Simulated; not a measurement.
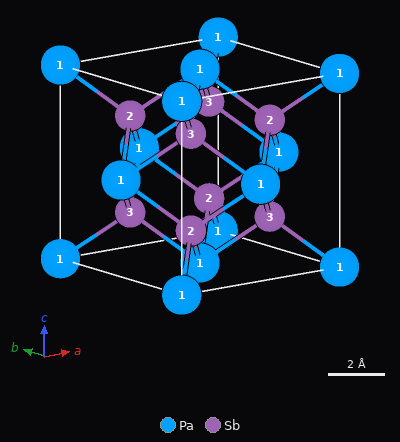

The structure (ball-and-stick view of the cell 4 times as large as that of the calculation, set on its symmetry axes, seen at an oblique angle; atoms are numbered from 1 in the order of the input). Near neighbours in the crystal (not all of them lie inside the picture): Pa has 8 Sb at 3.10 Å; Sb has 4 Pa at 3.10 Å.

## Single-point calculation of PaSb2

- system: PaSb2 (3 atoms in the cell)
- method: DFT, PBEsol, paw_fr, spin-orbit coupling

The structure was built on a prototype by a generator; it need not be a known phase. The run did not end well. Figures and captions count atoms from 1; the log counts them from 0 in places.

Log:
```
Warning: output.stress: scf.convergence.dr2_threshold = 1e-7 eV (the SCF's general default) is looser than the 3e-10 eV advised for a printed stress (1e-10 eV for each atom of the cell: 3). What an SCF threshold leaves in a stress goes as its square root, and in the free energy as the threshold itself, and one threshold admits the most on a small cell: of the crystals measured, under no hybrid functional and no lock of the moments, on runs that ended without the residual-converged pass, on stresses that held no estimate of that error, the worst erred by over 100 MPa in a component at 1e-7 eV an atom and by under 5 at 1e-10. Set scf.convergence.dr2_threshold to 3e-10 eV or tighter. The threshold is an SCF's pass mark: one that does not reach it within its budget of iterations ends unconverged, or closes short of it on a stop that the run arms, and scf.convergence.dr2_threshold's page says what that costs each kind of run
scf.n_extra_bands = 32 over 43 filled bands (N_el = 43.0): the run solves 75 bands
Engine: dft, aarch64-unknown-linux-gnu
Pseudopotentials: kind: paw_fr
Pseudopotential: Pa, paw_fr, valence charge 13, recommended cutoff 420 eV (normal), Pa.paw#standard-fr
Pseudopotential: Sb, paw_fr, valence charge 15, recommended cutoff 420 eV (normal), Sb.paw#standard-fr
Functional definition: PBEsol
  exchange = pbesol_x
  correlation = pbesol_c
Crystal: 3 atoms, lattice volume = 91.422 Å³
Basis set: ecut = 420 eV, 1807 PW (Γ), exchange–correlation on 72×72×72 points (8 copies of the dense FFT grid, shifted against one another)
Bands: 75, of which v1, the nominal top of the filled ones, is band 43 counted from 1 (42 counted from 0)
Symmetry: 8 space group operations + 8 with time reversal
Magnetic group: BNS 139.537 (UNI 1197), of the structure as read, at distance tolerance 4.5e-5 Å
k-points: 59 of 512 (time reversal used)
Projection manifold: j_resolved (fully-relativistic pseudo-atomic orbitals)
Non-local potential: Pa, projectors of the file, l = 0: 3, l = 1: 4, l = 2: 4, l = 3: 6
Non-local potential: Sb, projectors of the file, l = 0: 2, l = 1: 4, l = 2: 4, l = 3: 4
PAW form: soft (Blöchl's): semilocal exchange-correlation on the pseudo side does not see the compensation charge
PAW frozen core: Pa, regenerated for the run's functional, and the local potential with it (the file was generated under x = pbe(κ = 0.804, μ = 0.2195149727645171), c = pbe(β = 0.06672455060314922))
PAW frozen core: Sb, regenerated for the run's functional, and the local potential with it (the file was generated under x = pbe(κ = 0.804, μ = 0.2195149727645171), c = pbe(β = 0.06672455060314922))
PAW one-centre angular grid: Pa, 590 points (default); XC on 64 Gauss nodes
PAW one-centre angular grid: Sb, 590 points (default); XC on 64 Gauss nodes
Initial density: superposition of atomic densities (chi_scale 0.1, normalization cell)
Starting moments: Σ|m| = 1 μB on 1 of 3 sites
Initial wavefunctions: pseudopotential atomic-orbital guess
Functional: x = pbesol(κ = 0.804, μ = 0.12345679012345678), c = pbesol(β = 0.046)
iter 1 solved again at ethr=1.73e-3 eV; its pass at ethr=3.10e-3 eV (dr2=7.42e-1 eV) is discarded
SCF iter   1: F=—  HF=-26365.400532 eV  |F-HF|=—  |Δ(HF+E_count)|=         —  Δρ=2.80e-2  dr2=7.55e-1  dr2_m=5.66e-2  ethr=1.73e-3  |M|=4.63e-1 ∫|m|=4.65e-1 μB  |m|>n=0.0e0 m-floor=0.0e0 τ_xc=0.0e0 mc-row=0.0e0  β_m=0.30  ⟨swp⟩=4.8  Hψ=27055  notcnv=0  defer=3
preconditioner: auto → Kerker (q_TF=auto, 2.406 Å⁻¹)  [metal: Δε(μ)=0.005 eV  Ē_g=7.545 eV  σ=0.050 eV  W_gap=0.06  n_scr=14 (ndim 8)  ℏωp=15.0 eV  f_vac=0.008  D(μ)=5.13/eV (n_scr^D=58)]
spin=Noncollinear: Kerker preconditioning applied to the charge; magnetization (m_x, m_y, m_z) channels mix plain (no charge-response kernel on spin).
SCF iter   2: F=—  HF=-26365.348702 eV  |F-HF|=—  |Δ(HF+E_count)|=   5.18e-2  Δρ=1.94e-2  dr2=3.68e-1  dr2_m=3.28e-2  ethr=1.73e-3  |M|=3.93e-1 ∫|m|=3.97e-1 μB  |m|>n=0.0e0 m-floor=0.0e0 τ_xc=3.6e-4 mc-row=0.0e0  β_m=0.30  ⟨swp⟩=2.0  Hψ=5996  notcnv=0  defer=307
SCF iter   3: F=—  HF=-26365.306346 eV  |F-HF|=—  |Δ(HF+E_count)|=   4.24e-2  Δρ=1.05e-2  dr2=1.54e-1  dr2_m=1.95e-2  ethr=8.57e-4  |M|=3.56e-1 ∫|m|=3.61e-1 μB  |m|>n=0.0e0 m-floor=0.0e0 τ_xc=4.2e-4 mc-row=0.0e0  β_m=0.30  ⟨swp⟩=2.0  Hψ=5474  notcnv=0  defer=365
SCF iter   4: F=—  HF=-26365.286179 eV  |F-HF|=—  |Δ(HF+E_count)|=   2.02e-2  Δρ=7.70e-3  dr2=2.52e-2  dr2_m=1.24e-2  ethr=3.58e-4  |M|=3.22e-1 ∫|m|=3.28e-1 μB  |m|>n=0.0e0 m-floor=0.0e0 τ_xc=4.1e-4 mc-row=0.0e0  β_m=0.30  ⟨swp⟩=2.4  Hψ=5696  notcnv=0  defer=473
SCF iter   5: F=—  HF=-26365.286709 eV  |F-HF|=—  |Δ(HF+E_count)|=   5.30e-4  Δρ=6.33e-3  dr2=1.42e-2  dr2_m=8.41e-3  ethr=5.86e-5  |M|=2.88e-1 ∫|m|=2.95e-1 μB  |m|>n=0.0e0 m-floor=0.0e0 τ_xc=4.4e-4 mc-row=0.0e0  β_m=0.30  ⟨swp⟩=2.0  Hψ=5123  notcnv=0  defer=609
SCF iter   6: F=—  HF=-26365.289069 eV  |F-HF|=—  |Δ(HF+E_count)|=   2.36e-3  Δρ=5.39e-3  dr2=2.77e-3  dr2_m=6.09e-3  ethr=3.30e-5  |M|=2.52e-1 ∫|m|=2.59e-1 μB  |m|>n=0.0e0 m-floor=0.0e0 τ_xc=4.3e-4 mc-row=0.0e0  β_m=0.30  ⟨swp⟩=3.0  Hψ=6979  notcnv=0  defer=654
SCF iter   7: F=—  HF=-26365.290986 eV  |F-HF|=—  |Δ(HF+E_count)|=   1.92e-3  Δρ=4.47e-3  dr2=1.70e-3  dr2_m=4.19e-3  ethr=6.44e-6  |M|=2.30e-1 ∫|m|=2.37e-1 μB  |m|>n=0.0e0 m-floor=0.0e0 τ_xc=4.0e-4 mc-row=0.0e0  β_m=0.30  ⟨swp⟩=2.0  Hψ=6867  notcnv=0  defer=731
SCF iter   8: F=—  HF=-26365.292436 eV  |F-HF|=—  |Δ(HF+E_count)|=   1.45e-3  Δρ=3.82e-3  dr2=1.28e-4  dr2_m=3.06e-3  ethr=3.96e-6  |M|=2.06e-1 ∫|m|=2.14e-1 μB  |m|>n=0.0e0 m-floor=0.0e0 τ_xc=3.7e-4 mc-row=0.0e0  β_m=0.30  ⟨swp⟩=1.7  Hψ=3837  notcnv=0  defer=732
SCF iter   9: F=—  HF=-26365.293437 eV  |F-HF|=—  |Δ(HF+E_count)|=   1.00e-3  Δρ=3.28e-3  dr2=6.90e-5  dr2_m=2.25e-3  ethr=2.99e-7  |M|=1.88e-1 ∫|m|=1.96e-1 μB  |m|>n=0.0e0 m-floor=0.0e0 τ_xc=3.3e-4 mc-row=0.0e0  β_m=0.30  ⟨swp⟩=2.0  Hψ=5904  notcnv=0  defer=732
Mixer restart at iter 9: flushing history
spin-set hold released at iteration 9 (site moments contracting): the magnetisation degrees of freedom join the quasi-Newton model from the next iteration; the mixer history was flushed
SCF iter  10: F=—  HF=-26365.294003 eV  |F-HF|=—  |Δ(HF+E_count)|=   5.66e-4  Δρ=2.85e-3  dr2=6.38e-6  dr2_m=1.70e-3  ethr=1.60e-7  |M|=1.71e-1 ∫|m|=1.78e-1 μB  |m|>n=0.0e0 m-floor=0.0e0 τ_xc=3.0e-4 mc-row=0.0e0  β_m=0.40  ⟨swp⟩=1.9  Hψ=4514  notcnv=0  defer=900
SCF iter  11: F=—  HF=-26365.295352 eV  |F-HF|=—  |Δ(HF+E_count)|=   1.35e-3  Δρ=1.55e-3  dr2=3.97e-4  dr2_m=5.04e-4  ethr=1.48e-8  |M|=1.13e-1 ∫|m|=1.20e-1 μB  |m|>n=0.0e0 m-floor=0.0e0 τ_xc=1.7e-4 mc-row=0.0e0  β_m=0.56  ⟨swp⟩=3.0  Hψ=8150  notcnv=0  defer=905
SCF iter  12: F=—  HF=-26365.295888 eV  |F-HF|=—  |Δ(HF+E_count)|=   5.36e-4  Δρ=5.58e-4  dr2=7.15e-6  dr2_m=6.97e-5  ethr=1.48e-8  |M|=4.34e-2 ∫|m|=4.97e-2 μB  |m|>n=0.0e0 m-floor=0.0e0 τ_xc=3.6e-5 mc-row=0.0e0  β_m=0.78  ⟨swp⟩=3.0  Hψ=9149  notcnv=0  defer=973
SCF iter  13: F=—  HF=-26365.296062 eV  |F-HF|=—  |Δ(HF+E_count)|=   1.73e-4  Δρ=1.79e-4  dr2=1.71e-6  dr2_m=8.72e-6  ethr=1.48e-8  |M|=1.67e-2 ∫|m|=2.02e-2 μB  |m|>n=0.0e0 m-floor=0.0e0 τ_xc=8.6e-6 mc-row=0.0e0  β_m=0.89  ⟨swp⟩=3.1  Hψ=8085  notcnv=0  defer=985
SCF iter  14: F=—  HF=-26365.296098 eV  |F-HF|=—  |Δ(HF+E_count)|=   3.68e-5  Δρ=6.70e-5  dr2=1.32e-7  dr2_m=1.28e-6  ethr=3.98e-9  |M|=7.28e-3 ∫|m|=8.29e-3 μB  |m|>n=0.0e0 m-floor=0.0e0 τ_xc=1.9e-6 mc-row=0.0e0  β_m=0.94  ⟨swp⟩=3.2  Hψ=6444  notcnv=0  defer=988
SCF iter  15: F=—  HF=-26365.296104 eV  |F-HF|=—  |Δ(HF+E_count)|=   5.29e-6  Δρ=8.27e-6  dr2=7.51e-8  dr2_m=1.79e-8  ethr=2.33e-10  |M|=7.59e-5 ∫|m|=3.00e-4 μB  |m|>n=0.0e0 m-floor=0.0e0 τ_xc=9.8e-9 mc-row=0.0e0  β_m=0.97  ⟨swp⟩=17.5  Hψ=39568  notcnv=0
SCF iter  16: F=—  HF=-26365.296104 eV  |F-HF|=—  |Δ(HF+E_count)|=   2.50e-8  Δρ=2.08e-6  dr2=1.20e-9  dr2_m=2.08e-9  ethr=1.75e-10  |M|=1.76e-4 ∫|m|=2.08e-4 μB  |m|>n=0.0e0 m-floor=0.0e0 τ_xc=1.3e-9 mc-row=0.0e0  β_m=0.99  ⟨swp⟩=8.3  Hψ=19808  notcnv=0
SCF iter  17: F=—  HF=-26365.296104 eV  |F-HF|=—  |Δ(HF+E_count)|=   3.98e-9  Δρ=1.16e-6  dr2=1.70e-9  dr2_m=1.92e-10  ethr=2.78e-12  |M|=6.18e-5 ∫|m|=6.90e-5 μB  |m|>n=0.0e0 m-floor=0.0e0 τ_xc=9.5e-11 mc-row=0.0e0  β_m=0.99  ⟨swp⟩=7.2  Hψ=18786  notcnv=0
SCF iter  18: F=-26365.296104 eV  HF=-26365.296104 eV  |F-HF|=3.64e-12  |Δ(HF+E_count)|=  1.27e-10  Δρ=1.34e-7  dr2=6.04e-12  dr2_m=9.57e-12  ethr=2.78e-12  |M|=6.10e-6 ∫|m|=8.71e-6 μB  |m|>n=0.0e0 m-floor=0.0e0 τ_xc=9.2e-13 mc-row=0.0e0  ⟨swp⟩=6.4  Hψ=16082  notcnv=0
WARN: the starting moments were not kept: the SCF closed with an absolute magnetisation of 8.7e-6 μB, where they sum to 1 μB in size (1 site). That is at most 0.1 of that sum. Measured as dr2_m measures the in/out step, that magnetisation stands 1.5e-11 eV from none, at or under the dr2_threshold of 1.0e-7 eV: it is no larger than a step whose dr2_m would equal this threshold. The system may hold no moment; this SCF shows only that its start led to no more than that. To try another start: raise the starting moments (crystal.atoms[].spin, magnetization.per_species, magnetization.initial_magnetization, or on a non-collinear deck that types none of these the spinor_matrix: blocks that start its atoms; where the total moment is fixed, keep their sum and leave initial_magnetization as it is; typed ones take the place of any that the run laid by itself, positive ones on a crystal's lanthanoids without a Hubbard term where scf.initial_density.shell_occupations: [] is typed) or, if the notice of its spin-set hold's release reads "site moments contracting" or "site moments show no strong build", lengthen the hold (scf.mixing.spin_hold: { on: { confirm: 4 } }). Each may lead to a state that holds a moment. A second SCF, from the converged charge density, with the starting moments and any scf.initial_density.shell_occupations laid on it anew, would have followed, and was not run: the deck does not ask for one (magnetization.retry_lost_moments is false, the default). To let it run, set magnetization.retry_lost_moments: true and run the deck again, where that key's refused combinations let it; where memory then withholds it, that run's warning says so.
SCF 1 converged in 18 iterations: F = -26365.296104 eV  dr2 = 6.04e-12
```

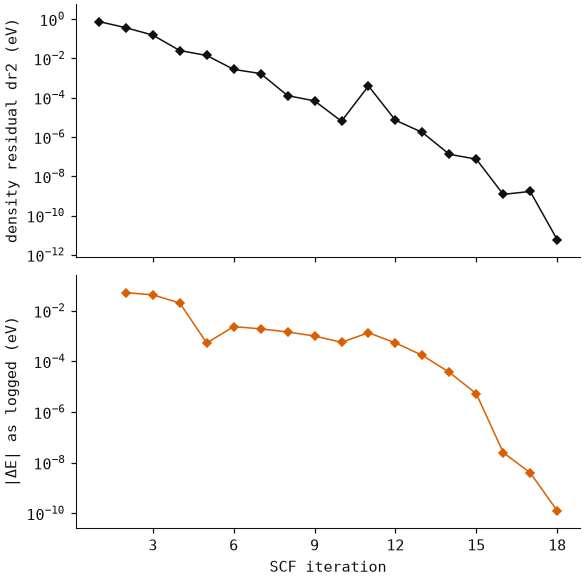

Convergence of the self-consistent field: density residual dr2 and size of the energy change against the SCF iteration. The run ended after 18 iterations.

```
  greatest PAW one-centre occupation: 0.996 electrons in one spin orbital (limit 2), on the Sb atom at site 2 (counted from 0), in its partial waves of l = 2
```

This output came from the following input.

Input file:
```yaml
crystal:
  lattice:
    - [0.0, 3.5755279782, 3.5755279782]
    - [3.5755279782, 0.0, 3.5755279782]
    - [3.5755279782, 3.5755279782, 0.0]
  atoms:
    - { symbol: Pa, position: [0.0, 0.0, 0.0], spin: 1.0, spin_axis: [0, 0, 1] }
    - { symbol: Sb, position: [0.25, 0.25, 0.25] }
    - { symbol: Sb, position: [0.75, 0.75, 0.75] }
basis:
  ecutwfc: 420
  ecutrho_ratio: 4
kpoints:
  mp_grid: { grid: [8, 8, 8] }
hamiltonian:
  xc: pbesol
  pseudopotentials: { kind: paw_fr }
scf:
  occupations: { method: gaussian, width: 0.05 }
  n_extra_bands: 32
output:
  forces: true
  stress: true
  write_density: true
  write_potential: true
  elf: true
  volumetric_format: npy
magnetization:
  noncollinear: true
  spin_orbit: true
```

Launch command:
```bash
dft run input.yaml --threads 4 --pin off --max-ram 4096MiB --backend cpu --events-out ev --progress --plain --runs-dir out
```

Outcome:

| quantity | value |
| --- | --- |
| outcome | stopped at the time limit |
| space group (tolerance 0.01 Å) | Fm-3m (225) |
| hardware | 4 threads of Arm Neoverse V1, 24 GiB of memory available, shared host |
| wall time | 69 s (CPU time 4.6 min) |
| peak memory | 1.4 GiB |

Diagnosis:

Settings chosen away from the usual ones: hamiltonian.pseudopotentials = {"kind": "paw_fr"}, magnetization = {"noncollinear": true, "spin_orbit": true}, scf.n_extra_bands = 32. The run was cut off by its time limit, so the output is incomplete. The program warns: some starting moments were not kept; the SCF threshold is looser than advised for the printed stress.
